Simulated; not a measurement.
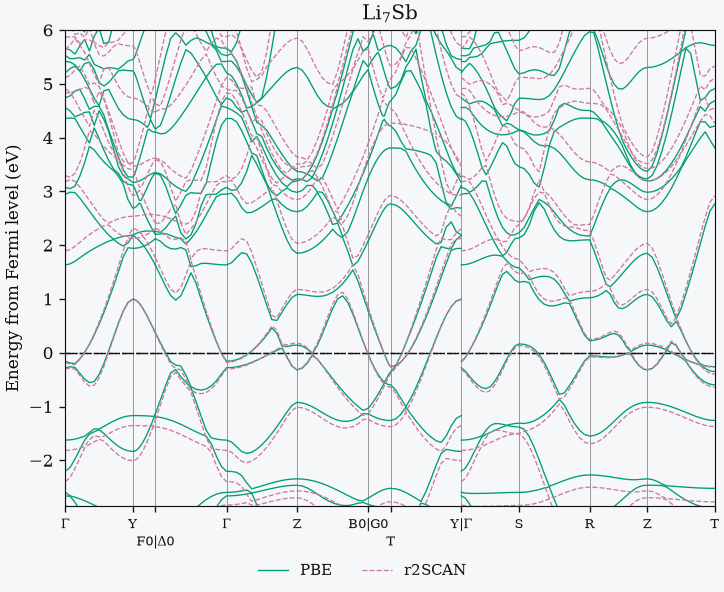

Band structures of Li$_{7}$Sb, space group Amm2, 8 atoms in the cell, by two methods on the same cell. Each is counted from its own Fermi level.

Q: What changes from one method to the other?

A: Both give a metal. The 5 bands that come within 1 eV of the Fermi level differ by 0.12 eV on average and by 0.36 eV at most (between T and Y).

Settings. PBE: DFT PBE, scalar-relativistic, plane waves, PAW, no spin polarisation, 8×8×8 k mesh, 420 eV cutoff, Gaussian smearing of 0.1 eV. r2SCAN: DFT r2SCAN, scalar-relativistic, plane waves, PAW, no spin polarisation, 8×8×8 k mesh, 500 eV cutoff, Gaussian smearing of 0.1 eV.

The structure is an invented one, so it need not be a known or stable phase.

Wall times with 8 atoms in the input: PBE single point, 42 s; r2SCAN single point, 54 s. They ran on 4 threads of Intel Xeon 6975P-C (Granite Rapids). Each time covers all that its run computed. The hosts were shared with other jobs. The program was a development build.
